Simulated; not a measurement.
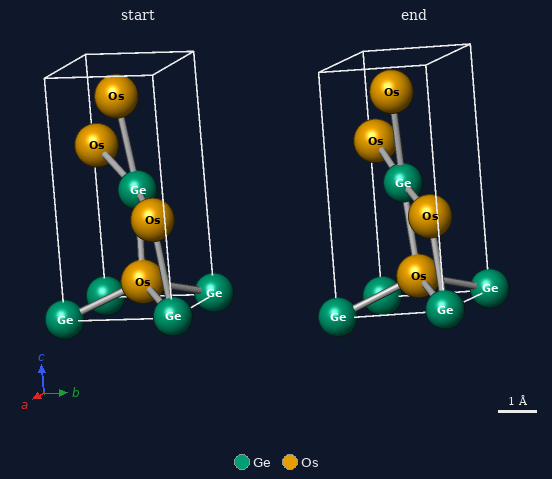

The structure of a crystal of GeOs2 (built on the fluorite_225 type) (coarse preliminary run) before (left) and after (right) a relaxation, at one scale.

The picture is a ball-and-stick view of the cell of the calculation, reduced to other axes, seen slightly off an axis. Lengths and directions refer to the drawn axes.

Theory: DFT PBE, scalar-relativistic, plane waves, PAW.

Input file:
```yaml
crystal:
  lattice:
    - [-0.018574954, -2.8480541884, -2.8681980508]
    - [-2.9683974671, 0.0121369062, -2.898909911]
    - [2.9853037384, 2.9570960405, -5.8268629996]
  atoms:
    - { symbol: Ge, position: [-0.004479718, 0.0023898295, -0.0060254825] }
    - { symbol: Ge, position: [0.5047939032, 0.4400360706, 0.5194085712] }
    - { symbol: Os, position: [0.6356475506, 0.5982648613, 0.1407244896] }
    - { symbol: Os, position: [0.1548912488, 0.1485770778, 0.6033343966] }
    - { symbol: Os, position: [0.8409608031, 0.9189547635, 0.3625204118] }
    - { symbol: Os, position: [0.3681862123, 0.3917773974, 0.8800376133] }
basis:
  ecutwfc: 420
kpoints:
  mp_grid: { grid: [6, 6, 6] }
hamiltonian:
  xc: pbe
scf:
  occupations: { method: gaussian, width: 0.1 }
output:
  forces: true
  stress: true
  eigenvalues: true
relax:
  adjacent_minimum: "off"
  f_tol: 0.015
  max_steps: 120
  cell: { stress_tol: 0.15 }
```

Run as
```bash
dft run input.yaml --threads 1 --pin off --max-ram 2560MiB --backend cpu --events-out ev --progress --plain --runs-dir out
```

Question: Describe what moved and what it gained.

Answer: The run was cut off at its time limit before the relaxation converged, so the last structure is only a point on the way. The energy falls by 234 meV per atom in 2 geometry steps. Largest force component: 5.3 eV/Å at the start, 0.37 eV/Å at the end. The pressure goes from 3.43 to −1.84 GPa. The largest move relative to the cell is that of Ge2, 0.28 Å roughly along [1 −3 0]. Largest moves by element: Ge 0.28 Å, Os 0.22 Å. The volume changes by −0.9 %, with a 4.042 → 3.988 Å (−1.3 %), b 4.109 → 4.020 Å (−2.2 %), c 7.175 → 7.291 Å (+1.6 %), α 74.6° → 72.7°, β 73.8° → 72.6°, γ 61.2° → 63.7°. Some distances before and after: Ge2–Os4 2.156 → 2.495 Å, Ge2–Os5 2.307 → 2.588 Å, Ge2–Os4 (another image) 2.711 → 2.481 Å, Ge2–Os5 (another image) 2.761 → 2.536 Å. Bond angles that change, for instance: Ge2–Os5–Os3 130.6° → 115.1°, Ge2–Os4–Ge2 121.9° → 106.5°, Ge1–Os3–Os5 126.0° → 115.4°. The space group stays P1 (No. 1). Cost: 3.6 min on 1 thread of Intel(R) Xeon(R) Platinum 8259CL CPU @ 2.50GHz (Skylake/Cascade Lake), with other jobs on the host, peak memory 0.74 GiB.
